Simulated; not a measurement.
# Electron bands of 1T-HgBr₂ monolayer

1T-HgBr₂ monolayer; a = 4.061 Å in the plane. The plot shows bands calculated with the PBE functional (a plane-wave cutoff of 420 eV and 18 × 18 × 1 k-points). Zero is the top of the valence band.

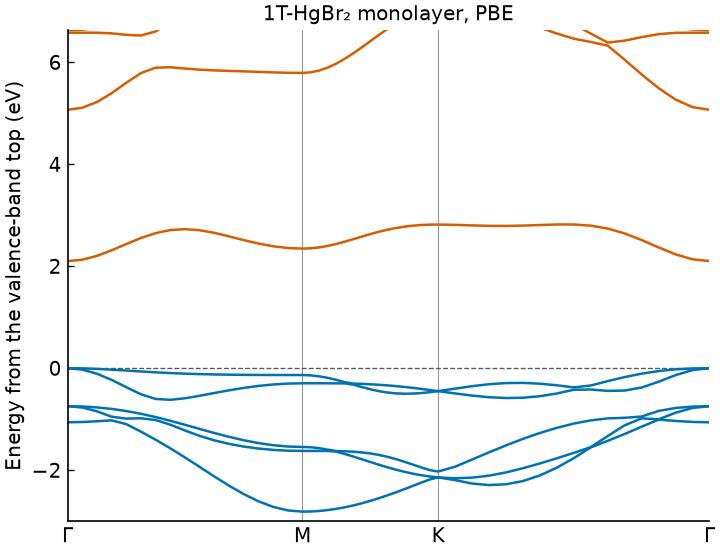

Both band edges lie at Γ on this path. The gap is 2.10 eV and direct on this path, to within 0.01 eV. The top valence bands (5 of them) reach down to −2.8 eV. Gaps from PBE tend to fall short of measured ones, often by a third or more. Spin–orbit coupling is left out.

| point | highest filled (eV) | lowest empty (eV) | difference (eV) |
| --- | --- | --- | --- |
| Γ | 0.00 | 2.10 | 2.10 |
| M | −0.13 | 2.35 | 2.48 |
| K | −0.45 | 2.82 | 3.27 |

The run (SCF, bands and DOS, PBE-D3(BJ), HgBr2, 3 atoms, k-mesh 18×18×1, cutoff 420 eV) took 19 s on 2 threads of Arm Neoverse V1, shared host.
